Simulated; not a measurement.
**Atomic calculation, with input and output: Cf⁺**

- system: Cf⁺ (Z = 98, 97 electrons) in the configuration [Rn] 5f10 7s1 (open shells shared over both j by 2j + 1). The speed of light is set to 205.554 atomic units.
- method: Dirac Kohn-Sham, PBEsol, spin-unpolarised, spherical densities, point nucleus (the in-house radial solver)

### The input
```
Z 98
configuration [Rn] 5f10 7s1
relativity Dirac
functional pbe_sol,pbe_sol
spin unpolarised
j_filling average
nucleus point
c 205.554
```

Energies in input and log are in hartree, lengths in bohr.

Hardware: 1 CPU thread, shared host.

### Output
```
1s1/2   1   2.0000       -4487.95411627
2s1/2   1   2.0000        -815.45790083
2p1/2   1   2.0000        -789.68055887
2p3/2   1   4.0000        -721.76689744
3s1/2   1   2.0000        -210.06068730
3p1/2   1   2.0000        -197.67342421
3p3/2   1   4.0000        -181.95740279
3d3/2   1   4.0000        -160.37290271
3d5/2   1   6.0000        -156.52343738
4s1/2   1   2.0000         -55.05759017
4p1/2   1   2.0000         -49.26814483
4p3/2   1   4.0000         -45.06793763
4d3/2   1   4.0000         -34.93870225
4d5/2   1   6.0000         -33.99141947
4f5/2   1   6.0000         -20.19634665
4f7/2   1   8.0000         -19.91984093
5s1/2   1   2.0000         -12.33250325
5p1/2   1   2.0000          -9.98945458
5p3/2   1   4.0000          -8.92612469
5d3/2   1   4.0000          -5.07860176
5d5/2   1   6.0000          -4.87803110
5f5/2   1   4.2857          -0.55396832
5f7/2   1   5.7143          -0.52433828
6s1/2   1   2.0000          -1.83654355
6p1/2   1   2.0000          -1.18555885
6p3/2   1   4.0000          -1.03119930
7s1/2   1   1.0000          -0.30323760
Etot -31029.165984612195
Ekin 33754.614317881606
Encl -76118.71256377739
Eh 11831.559229676632
Exc -496.6269683930476
err 1.0830575327695054e-08
it 15
```

### Orbitals

```tsv
orbital	occupation	energy (eV)	⟨r⟩ (bohr)	outer maximum (bohr)
1s	2	−122123.5	0.01420	0.00901
2s	2	−22189.7	0.05891	0.0506
2p1/2	2	−21488.3	0.04879	0.0379
2p3/2	4	−19640.3	0.05329	0.0418
3s	2	−5716.0	0.1489	0.139
3p1/2	2	−5379.0	0.1404	0.129
3p3/2	4	−4951.3	0.1482	0.137
3d3/2	4	−4364.0	0.1277	0.106
3d5/2	6	−4259.2	0.1303	0.108
4s	2	−1498.2	0.3170	0.303
4p1/2	2	−1340.7	0.3149	0.299
4p3/2	4	−1226.4	0.3300	0.314
4d3/2	4	−950.731	0.3240	0.300
4d5/2	6	−924.954	0.3288	0.305
4f5/2	6	−549.571	0.3117	0.255
4f7/2	8	−542.046	0.3140	0.257
5s	2	−335.585	0.6446	0.616
5p1/2	2	−271.827	0.6672	0.630
5p3/2	4	−242.892	0.6995	0.660
5d3/2	4	−138.196	0.7675	0.700
5d5/2	6	−132.738	0.7796	0.710
6s	2	−49.975	1.456	1.32
6p1/2	2	−32.261	1.642	1.44
6p3/2	4	−28.060	1.753	1.53
5f5/2	4.286	−15.074	1.117	0.846
5f7/2	5.714	−14.268	1.134	0.854
7s	1	−8.252	3.977	3.50
```

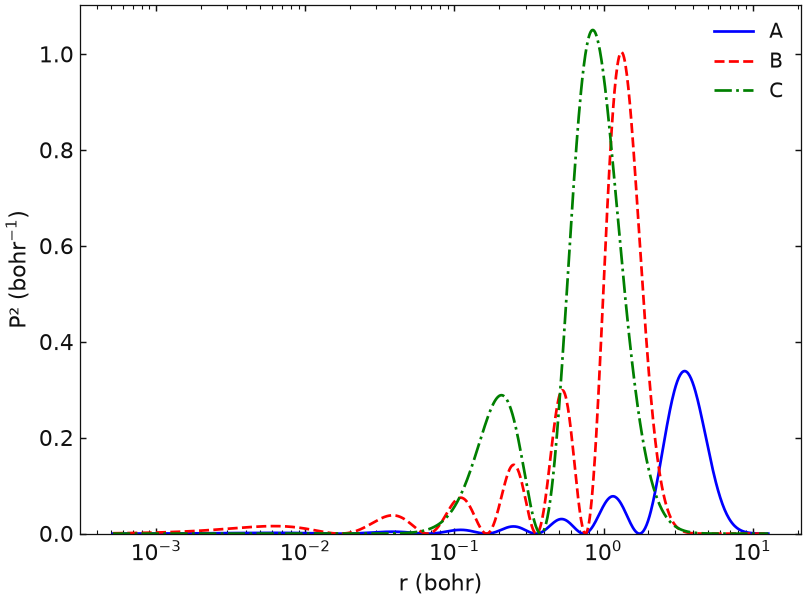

*The radial probability densities P² (large components) of 7s, 6s and 5f5/2.*

A is 7s; B is 6s; C is 5f5/2. 5f5/2: outer maximum at 0.846 bohr, ⟨r⟩ = 1.12 bohr, 1 node, eigenvalue −15.1 eV; 6s: outer maximum at 1.32 bohr, ⟨r⟩ = 1.46 bohr, 5 nodes, eigenvalue −50.0 eV; 7s: outer maximum at 3.50 bohr, ⟨r⟩ = 3.98 bohr, 6 nodes, eigenvalue −8.25 eV.

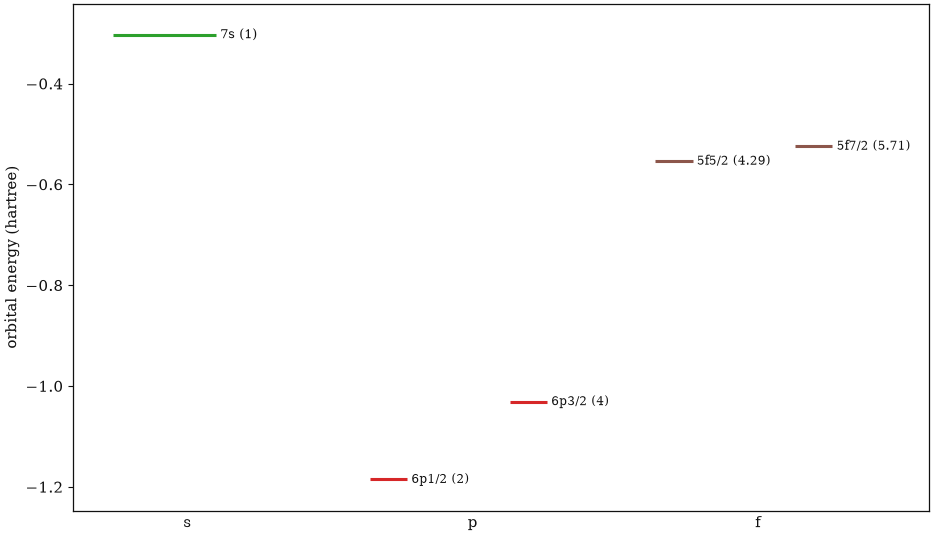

*The outer levels are drawn (occupations in brackets, the lower j at the left of each column).*

The highest occupied level is 7s at −0.303 hartree. The highest 3 occupied levels, from the top down, are 7s (−0.303 hartree), 5f7/2 (−0.524 hartree), 5f5/2 (−0.554 hartree). Spin-orbit splittings: 5f 0.0296 hartree, 6p 0.154 hartree.

### Results in brief

| quantity | value |
| --- | --- |
| outcome | converged |
| total energy | −31029.1660 hartree |
| kinetic energy | 33754.6143 hartree |
| electron–nucleus energy | −76118.7126 hartree |
| Hartree energy | 11831.5592 hartree |
| exchange–correlation energy | −496.626968 hartree |
| radius at density 0.001 e/bohr³ | 4.55 bohr |
| SCF iterations | 15 |

### Notes

The speed of light is 1.5 times its true value, so the relativistic shifts and splittings are not those of the real element.

Cost: the run behind this took 0.23 s of wall time on one thread (processor not recorded).
